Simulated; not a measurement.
## Electronic structure of BH₅OSi in real space

Input file:

```
crystal:
  periodic: [false, false, false]
  atoms:
    - {symbol: B, position_ang: [-0.155593, 0.344032, -1.044681]}
    - {symbol: O, position_ang: [0.142045, -0.034537, 0.215103]}
    - {symbol: Si, position_ang: [0.730273, 0.750707, 1.555447]}
    - {symbol: H, position_ang: [-0.574112, -0.483171, -1.798114]}
    - {symbol: H, position_ang: [0.001966, 1.484388, -1.381833]}
    - {symbol: H, position_ang: [0.963966, 2.180856, 1.250738]}
    - {symbol: H, position_ang: [-0.267064, 0.612696, 2.636314]}
    - {symbol: H, position_ang: [1.995492, 0.095967, 1.946010]}
basis:
  gaussian: {orbitals: def2-TZVPD}
hamiltonian: {xc: {name: PBE0}}
output: {forces: true, orbitals: {seedname: orbitals}}
```

Launched as:

```sh
dft run input.yaml --threads 2 --pin off --max-ram 4350MiB --events-out events.jsonl --progress --plain --runs-dir runs
```

Geometry: B3LYP-D4/def2-TZVP.

Computed with isolated molecule in a Gaussian basis; Kohn-Sham density functional theory, functional PBE0.

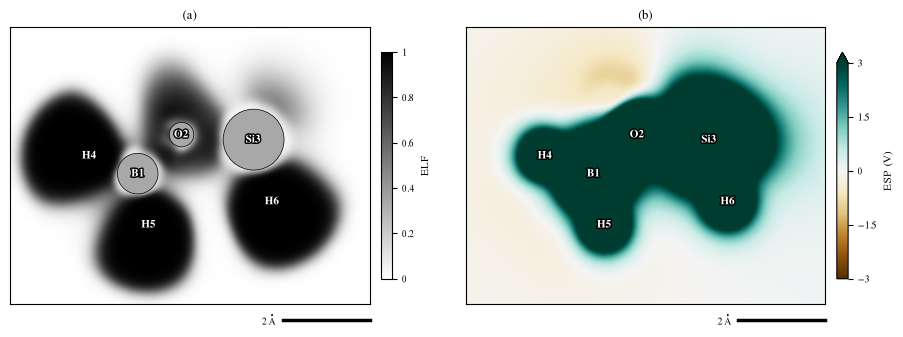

Figure 1. (a) ELF; (b) molecular electrostatic potential on the plane of atoms O2, B1 and H4. Grey discs cover the atomic cores in the ELF map.

### What does the map show?

- The section cuts through B, O, Si and H sites.
- B–O (1.35 Å): the ELF peaks at about 0.90 between the atoms; a short, strongly polar bond.
- Si–O (1.66 Å): the ELF peaks at about 0.90 between the atoms; a polar covalent bond.
- B–H (1.19 Å): the ELF climbs to about 1 towards the hydrogen, as it does in any bond to H: an ordinary covalent bond to hydrogen.
- Si–H (1.48 Å): the ELF climbs to about 1 towards the hydrogen.
- The ELF also peaks beside O2, away from the bonds: lone-pair regions.
- In this plane, outside the dense part of the molecule, the potential is most negative (−0.9 V) near O2.

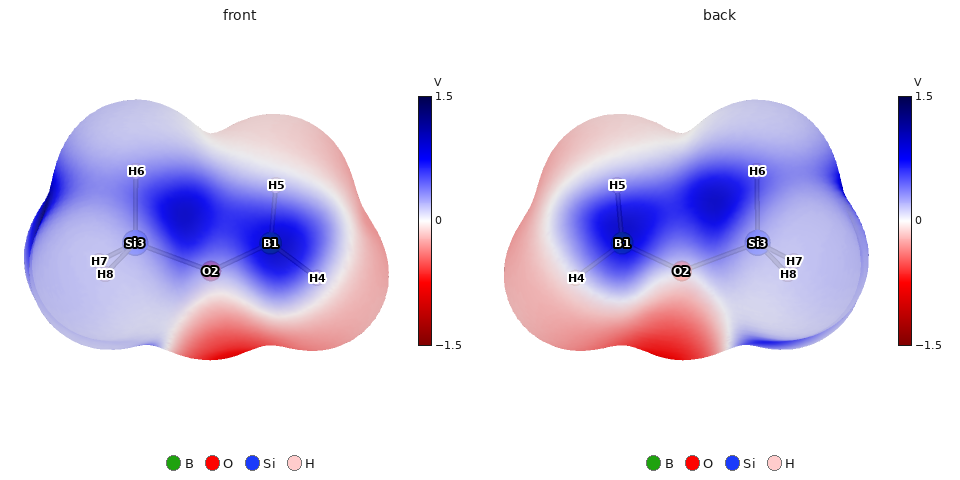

Figure 2. The molecular electrostatic potential painted on the density surface at 0.001 e/bohr³, seen from the front and from behind; red is negative and blue positive.

### Which sites attract a positive test charge, and which a negative one?

A positive charge is drawn to the negative regions and a negative charge to the positive ones. The most negative region (about −0.8 V) lies over O2, the most positive (about +1.2 V) over Si3.

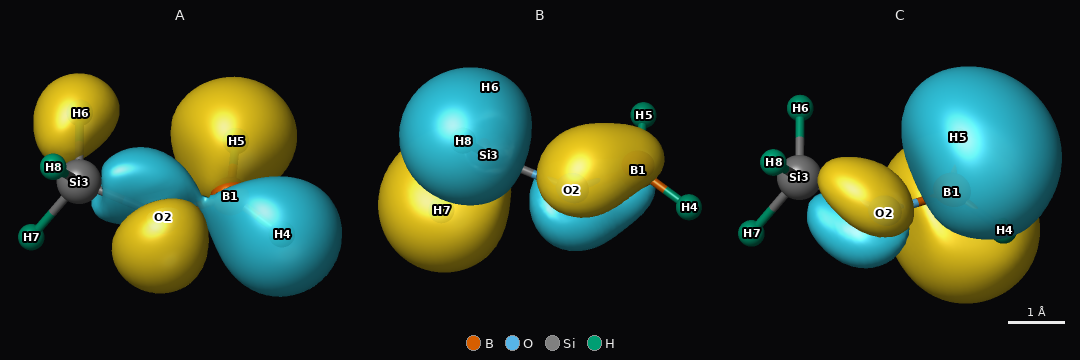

Figure 3. Three frontier orbitals at ±0.08 Å⁻³ᐟ² (yellow and cyan are the two phases), in no order.

### Order the three orbitals by energy and name them.

B is the HOMO−1 (−9.53 eV). Its weight (Hirshfeld) is mainly on Si3 (about 30 %), H8 (about 20 %), H7 (about 20 %) and O2 (about 20 %). A is the HOMO (−8.47 eV). Its weight (Hirshfeld) is mainly on O2 (about 30 %), B1 (about 25 %), H5 (about 20 %) and H4 (about 15 %). C is the LUMO (−0.71 eV). Its weight (Hirshfeld) is mainly on B1 (about 65 %), O2 (about 10 %), H5 (about 10 %) and H4 (about 10 %).

### What is the HOMO–LUMO gap?

7.76 eV between the orbital energies.

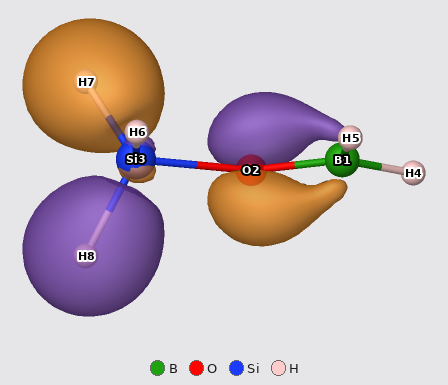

Figure 4. The HOMO−1 at ±0.15 Å⁻³ᐟ² (orange and purple are the two phases), seen from one side.

### Describe this orbital and give its energy.

Its weight (Hirshfeld) is mainly on Si3 (about 30 %), H8 (about 20 %), H7 (about 20 %) and O2 (about 20 %). Its energy is −9.53 eV.

The run behind this (8 atoms in its input) took 2.5 s of wall time on 2 threads of Arm Neoverse V2. The host was shared, and the program was a development build.
